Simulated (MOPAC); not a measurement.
# C3H2FN (SMILES N#C/C=C/F): a chain of runs, part 3 of 3

MOPAC 23.2.5. The steps go on from the part before.

## Step 7: The doublet cation: a geometry optimisation at PM6 (COSMO acetonitrile) (run 6)

Input file calc.mop:

```
PM6 DOUBLET EPS=35.7 CHARGE=1 CYCLES=200 UHF EF GNORM=0.5 THREADS=1 AUX(PRECISION=6)
C3H2FN

N      0.661111 1    -2.081083 1     1.339236 1
C      0.374246 1    -1.043602 1     0.908103 1
C      0.022966 1     0.237644 1     0.408426 1
C     -0.243168 1     0.446880 1    -0.887566 1
F     -0.571823 1     1.679608 1    -1.273048 1
H     -0.014722 1     1.038338 1     1.168792 1
H     -0.235247 1    -0.257513 1    -1.721763 1
```

Started as:

```console
$ mopac calc.mop
```

calc.out (excerpt; [...] marks lines left out):

```text
MOPAC v23.2.5
PM6 CALCULATION RESULTS
[...]
 *  GNORM      - EXIT WHEN GRADIENT NORM DROPS BELOW 0.500
[...]
           Empirical Formula: C3 H2 N F  =     7 atoms
      MOLECULAR POINT GROUP   :   Cs
[...]
 CYCLE:     1 TIME:   0.008 TIME LEFT:  2.00D  GRAD.:   179.855 HEAT:  179.9909
[...]
 CYCLE:    14 TIME:   0.008 TIME LEFT:  2.00D  GRAD.:     0.484 HEAT:  173.5896
[...]
     SCF FIELD WAS ACHIEVED
[...]
          FINAL HEAT OF FORMATION =        173.58964 KCAL/MOL =     726.29906 KJ/MOL
          VAN DER WAALS AREA      =        105.71 SQUARE ANGSTROMS
          DIELECTRIC ENERGY       =         -3.27256 EV
          COSMO AREA              =        105.71 SQUARE ANGSTROMS
          COSMO VOLUME            =         87.97 CUBIC ANGSTROMS
          GRADIENT NORM           =          0.48351          =       0.18275 PER ATOM
          IONIZATION POTENTIAL    =         12.743564 EV
          ALPHA SOMO LUMO (EV)    =        -12.744 -2.827
          BETA  SOMO LUMO (EV)    =        -14.025 -4.537
          NO. OF ALPHA ELECTRONS  =         13
          NO. OF BETA  ELECTRONS  =         12
          MOLECULAR WEIGHT        =         71.0539         POINT GROUP:  Cs
[...]
 * JOB ENDED NORMALLY *
[...]
```

Run time: 0.08 s. Hardware: 1 thread of Intel Xeon 6975P-C (Granite Rapids), shared host.

The path in brief:

| step | energy from the first frame kept (eV) | largest force (eV/Å) |
| --- | --- | --- |
| 0 | 0.0000 | 5.8120 |
| 1 | -0.1781 | 2.5029 |
| 2 | -0.2380 | 2.6496 |
| 3 | -0.2567 | 1.6871 |
| 4 | -0.2729 | 0.5218 |
| 5 | -0.2745 | 0.3760 |
| 6 | -0.2761 | 0.0522 |
| 7 | -0.2765 | 0.1370 |
| 8 | -0.2765 | 0.0278 |
| 9 | -0.2776 | 0.0327 |
| 10 | -0.2777 | 0.0190 |
| 11 | -0.2775 | 0.0157 |
| 12 | -0.2775 | 0.0146 |
| 13 | -0.2776 | 0.0156 |

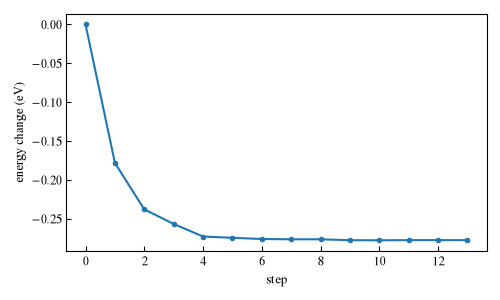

Energy along the run.

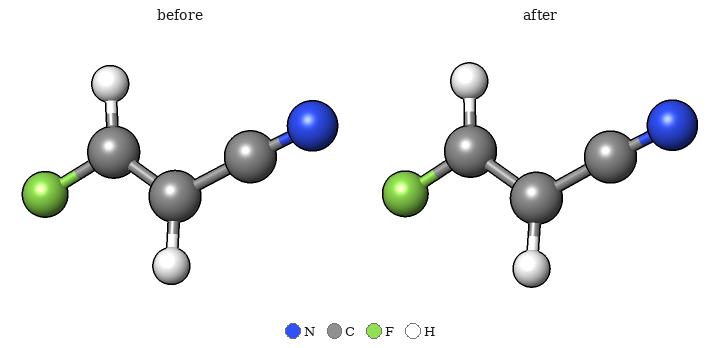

Before and after, at one scale.

After the run. Bond lengths: N1–C2 1.161 Å, C2–C3 1.409 Å, C3–C4 1.432 Å, C4–F5 1.285 Å, C3–H6 1.119 Å, C4–H7 1.116 Å. Angles: N1–C2–C3 178.1°, C2–C3–C4 121.0°, C3–C4–F5 117.0°, C2–C3–H6 117.1°, C4–C3–H6 122.0°, C3–C4–H7 127.3°, F5–C4–H7 115.7°.

## Step 8: Results

The summary covers parts 1 to 3.

| quantity | value |
| --- | --- |
| run 1, PM6: dipole moment | 3.63 D |
| run 1, PM6: HOMO energy | -11.08 eV |
| run 1, PM6: LUMO energy | -0.52 eV |
| run 1, PM6: HOMO–LUMO gap | 10.56 eV |
| run 1, PM6: heat of formation | -6.7 kcal/mol |
| run 2, PM6: lowest harmonic wavenumber | 186 cm⁻¹ |
| run 2, PM6: highest harmonic wavenumber | 2697 cm⁻¹ |
| run 2, PM6: zero-point energy | 107.8 kJ/mol |
| run 4, INDO/S(8 orbitals): dipole moment | 3.08 D |
| run 4, INDO/S(8 orbitals): HOMO energy | -9.74 eV |
| run 4, INDO/S(8 orbitals): LUMO energy | -0.04 eV |
| run 4, INDO/S(8 orbitals): HOMO–LUMO gap | 9.70 eV |
| run 4, INDO/S(8 orbitals): lowest excitation energy within this active space | 5.21 eV |
| doublet cation, run 5: total energy | -38.06759 Eh |
| doublet cation, run 5: HOMO energy (over α and β) | -13.26 eV |
| doublet cation, run 5: LUMO energy (over α and β) | -5.09 eV |
| doublet cation, run 5: heat of formation | 180.0 kcal/mol |
| doublet cation, run 5: ⟨S²⟩ | 0.770 |
| doublet cation, run 6: HOMO energy (over α and β) | -12.74 eV |
| doublet cation, run 6: LUMO energy (over α and β) | -4.54 eV |
| doublet cation, run 6: heat of formation | 173.6 kcal/mol |
| doublet cation, run 6: ⟨S²⟩ | 0.771 |
| vertical ionisation energy (to the doublet cation) | 8.097 eV |
| adiabatic ionisation energy (to the doublet cation, no zero-point term) | 7.819 eV |

What this shows: Removing an electron at fixed nuclei costs 8.10 eV (187 kcal/mol). The continuum is in equilibrium with both charges, so this lies below a true vertical value in solution, where the slow polarisation stays frozen. The adiabatic ionisation energy (to the doublet cation, no zero-point term) is 7.82 eV (180 kcal/mol). The optimisation (run 1, PM6) took 14 steps and changed the energy by -0.050 eV. All 15 modes (run 2, PM6) are real, so the shape is a minimum at this level. The brightest of the 4 transitions from the ground state lies at 5.59 eV (222 nm, f = 0.200); the lowest, at 5.21 eV, has f = 0.000.
